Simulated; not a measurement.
**IrCl: single-point calculation**

IrCl (6 atoms in the cell), set up with DFT, PBE, plane waves, PAW.

The structure was built on a prototype by a generator; it need not be a known phase.

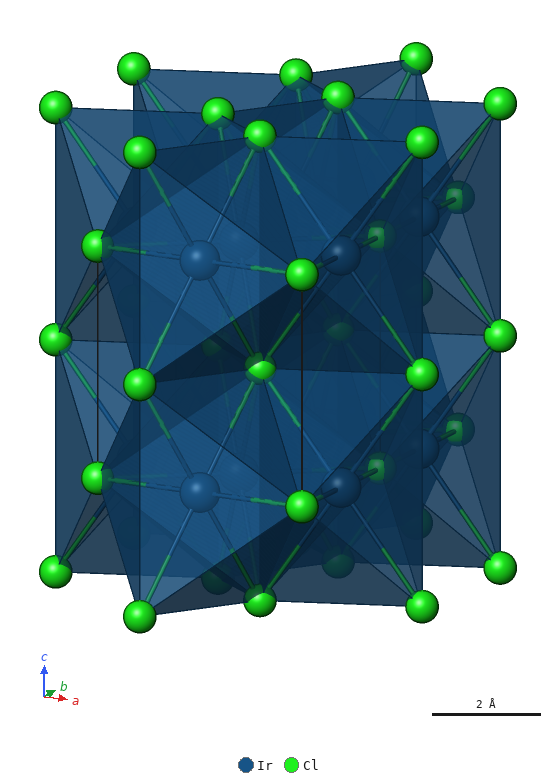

The structure as given in the input (polyhedral view of the cell of the calculation, repeated 1 × 2 × 1, seen slightly off an axis; polyhedra are completed across the faces of the cell).

## The input
```yaml
crystal:
  lattice:
    - [5.4139427763, 0.0, 0.0]
    - [-2.7069713881, 4.6886119789, 0.0]
    - [0.0, 0.0, 4.3523908848]
  atoms:
    - { symbol: Ir, position: [0.5, 0.0, 0.0], spin: 0.27 }
    - { symbol: Ir, position: [0.5, 0.5, 0.0], spin: 0.27 }
    - { symbol: Ir, position: [0.0, 0.5, 0.0], spin: 0.27 }
    - { symbol: Cl, position: [0.0, 0.0, 0.0] }
    - { symbol: Cl, position: [0.3333333333, 0.6666666667, 0.5] }
    - { symbol: Cl, position: [0.6666666667, 0.3333333333, 0.5] }
  symmetry: { detect: false }
basis:
  ecutwfc: 420
  xc_grid: 4
kpoints:
  mp_grid: { grid: [12, 12, 8] }
hamiltonian:
  xc: pbe
scf:
  occupations: { method: gaussian, width: 0.1 }
output:
  forces: true
  eigenvalues: true
  stress: true
magnetization:
  spin_polarized: true
```

Run on 1 thread of Arm Neoverse V2, 112 GiB of memory available, shared host.

Run as:
```bash
dft run input.yaml --threads 1 --pin off --max-ram 2560MiB --backend cpu --events-out ev --progress --plain --runs-dir out
```

## The program's output
```
Engine: dft, aarch64-unknown-linux-gnu
Pseudopotentials: kind: paw
Pseudopotential: Ir, paw, valence charge 17, recommended cutoff 420 eV (normal), Ir.paw
Pseudopotential: Cl, paw, valence charge 7, recommended cutoff 420 eV (normal), Cl.paw
Functional definition: PBE
  parameter kappa = 0.804
  parameter beta = 0.06672455060314922
  exchange = pbe_x(kappa = kappa, mu = beta*pi^2/3)
  correlation = pbe_c(beta = beta)
name one with --spill-dir DIR, on a local disk that has 385.3 MiB free on top of a fifth of its size, which is kept free (a 1 TiB disk: 205.18 GiB free)
with nothing else changed it takes a maximum of at least 2.64 GiB, with nothing to spare, and 2.90 GiB leaves up to a tenth: --max-ram 2.90GiB where that set the maximum, else more of the term that did, and with no share typed, where 2.90 GiB is over 0.88 of the host's memory or its container's limit, a share of 0.88 or more that holds the maximum too (--max-ram-frac F), where one does; The budget is ten elevenths of this run's memory maximum, which was set by `override`, `--max-ram`. Only more of that lifts it, as far as the next of its terms, where there is one: `probe`, the memory found free on the host or within its container's limit (plus what this process already holds); `hard-limit-fraction`, `--max-ram-frac`'s share of the host's memory or its container's limit, at most the whole. Or run on fewer --threads (every phase holds memory for each worker), or reduce the deck (k-points, bands, cutoff, basis.xc_grid; a resume cannot: its deck is fixed); --dry-run prints the memory plan (there is none under scf.eigensolver.kind: dense, nor of a phonons: deck that is refused for the q-mesh of its integrals; under relax.cell it leaves out what runs after the relaxation; the manual's page Python interface lists what else it leaves out, under The engine at run.memory_plan())
```

## What the run reported

- outcome: refused by the program
- space group (tolerance 0.01 Å): P6/mmm (191)

## What went wrong

Settings chosen away from the usual ones: basis.xc_grid set to 4; crystal.symmetry set to {"detect": false}. The program refused the input: “memory limit exceeded: the `scf loop` phase needs 2.63 GiB against the run's memory maximum of 2.50 GiB; largest carriers: wavefunctions 1.64 GiB, unmodelled-tail allowance 0.28 GiB, open shells' way back 0.24 GiB, open shells' solve in a pass 0.19 GiB, non-local projections 0.10 GiB …”

Timing: the run behind this (6 atoms in its input) lasted 11 s of wall time on one thread of Arm Neoverse V2. The machine was shared, and the program was a development build.
